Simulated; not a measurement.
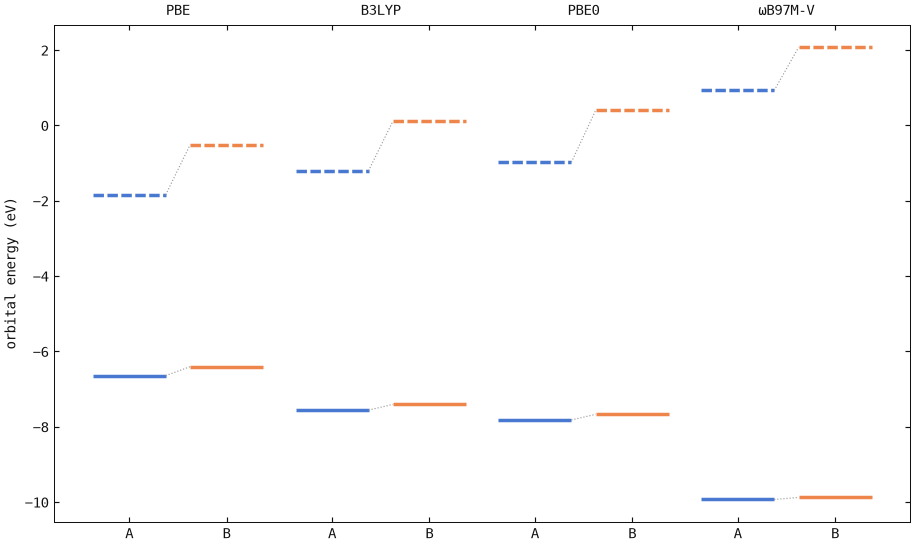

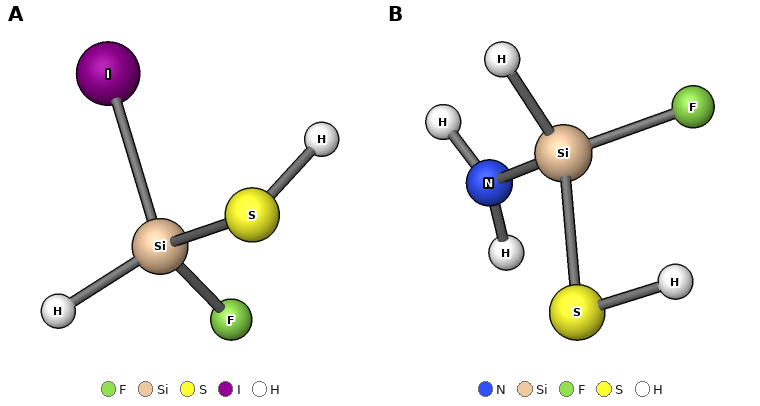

One change: A, SiH₂SIF (SMILES F[Si@@H](S)I), becomes B, SiNH₄SF (SMILES N[Si@H](F)S). I on Si is replaced by NH₂. HOMO (solid) and LUMO (dashed) computed in def2-TZVPP at PBE0-D4/def2-TZVP geometries, both minima by their frequencies, gas phase. Empty levels above zero depend strongly on the basis.

> What does the change do to HOMO and LUMO?

PBE: the HOMO rises by 0.23 eV, the LUMO rises by 1.32 eV, and the separation goes from 4.80 to 5.89 eV. B3LYP: the HOMO rises by 0.15 eV, the LUMO rises by 1.32 eV, and the separation goes from 6.35 to 7.52 eV. PBE0: the HOMO rises by 0.15 eV, the LUMO rises by 1.38 eV, and the separation goes from 6.84 to 8.07 eV. ωB97M-V: the HOMO rises by 0.05 eV, the LUMO rises by 1.14 eV, and the separation goes from 10.86 to 11.95 eV.

> Do the functionals agree on the effect?

They agree on the direction for both levels; the HOMO shift lies between 0.05 and 0.23 eV and the LUMO shift between 1.14 and 1.38 eV, while the separations themselves differ by up to 6.1 eV between functionals.

Known limits of this run: core potentials past krypton; spin-orbit coupling is left out, and with I it can shift these values.
